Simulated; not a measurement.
F₂H₄N₂Si

```xyz
9

Si   -0.3267   -0.0933    0.7104
N     1.0244    0.0352   -0.5230
N    -1.3454    0.1368   -0.5252
H    -0.0184    0.1714   -1.1301
F    -0.0395    0.9782    1.8491
F    -0.1443   -1.4727    1.4791
H     1.6306    0.8451   -0.4926
H     1.5605   -0.7954   -0.7402
H    -2.3411    0.1948   -0.6276
```

A transition-state structure; geometry: PBE0-D4/def2-TZVP.

These are results of an electronic-structure code, RKS PBE0-D4/def2-TZVPP, not measurements.

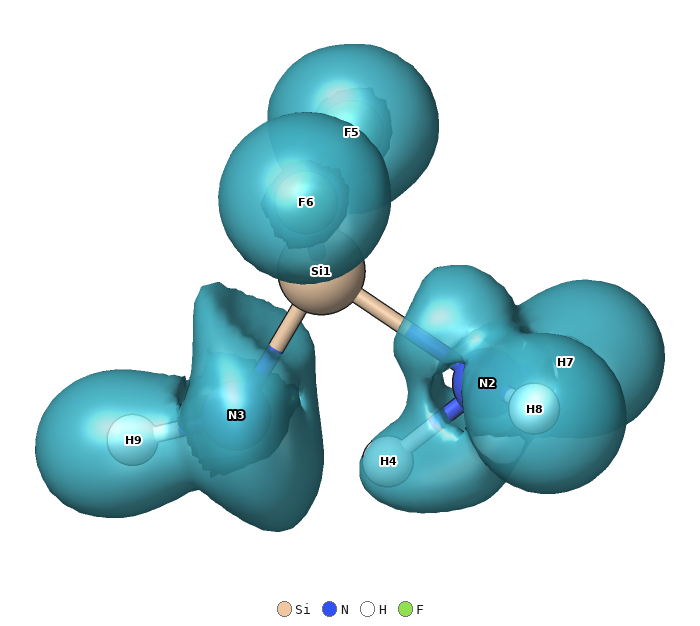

Figure 1. Isosurface of the electron localisation function at 0.75 (cyan), seen at a tilt. Only the valence region is drawn (cores and ρ < 0.01 e/Å³ removed).

What do the ELF domains correspond to?

At this value the surface marks out two regions wrapped around F (its lone pairs, merged into a ring or cap), one joined region spread over several atoms (H, N), in which their bonds and any lone pairs are merged and one joined region spread over several atoms (H, N, Si), in which their bonds and any lone pairs are merged. Along the contacts the grid gives the following. Si–F (1.59 Å): the ELF peaks at about 0.85 in the valence shell of F, 0.6 Å from its nucleus, and is about 0.55 at the midpoint. Si–N (1.62 Å): the ELF peaks at about 0.85 between the atoms (a short, strongly polar bond).

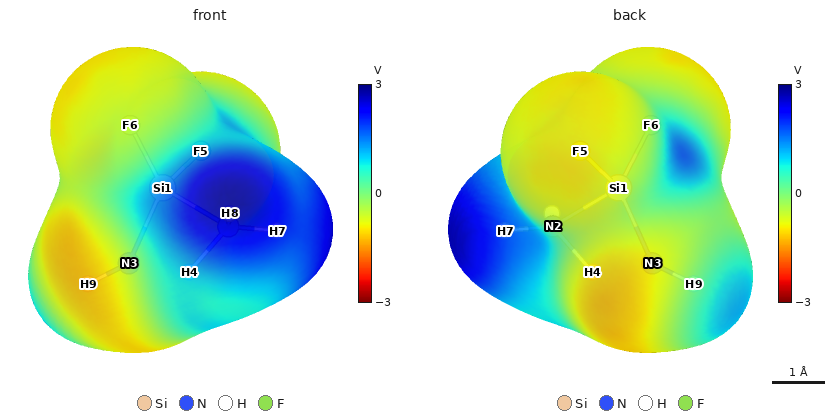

Figure 2. The molecular electrostatic potential painted on the density surface at 0.002 e/bohr³, seen from the front and from behind; red is negative and blue positive.

Describe the electrostatic potential map.

The most negative region (about −1.3 V) lies over N3, the most positive (about +2.7 V) over H7 and H8. N3 is a likely acceptor of a hydrogen bond.

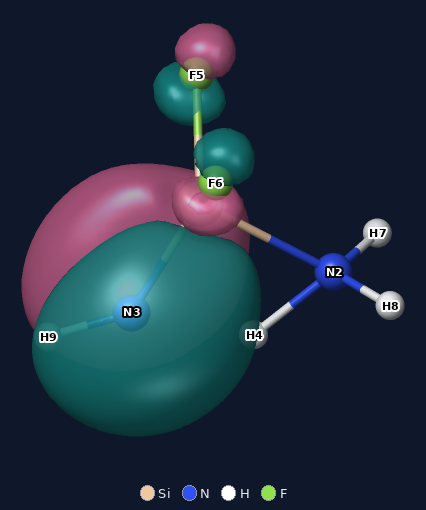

Figure 3. The HOMO at ±0.1 Å⁻³ᐟ² (teal and pink are the two phases), seen at a tilt.

What is the character of this orbital?

By Hirshfeld shares it lies mainly on N3 (about 70 %) and Si1 (about 15 %). Its energy is −6.99 eV.

Run time: a run of the PBE0-D4/def2-TZVPP calculation behind this (9 atoms in its input) took 1.9 s on 4 threads of Arm Neoverse V2. Launch command: `dft run in.yaml --threads 4 --pin off --events-out ev --progress --plain --max-ram 9574MiB`. The host was shared, so the time is rough. The program was a development build.
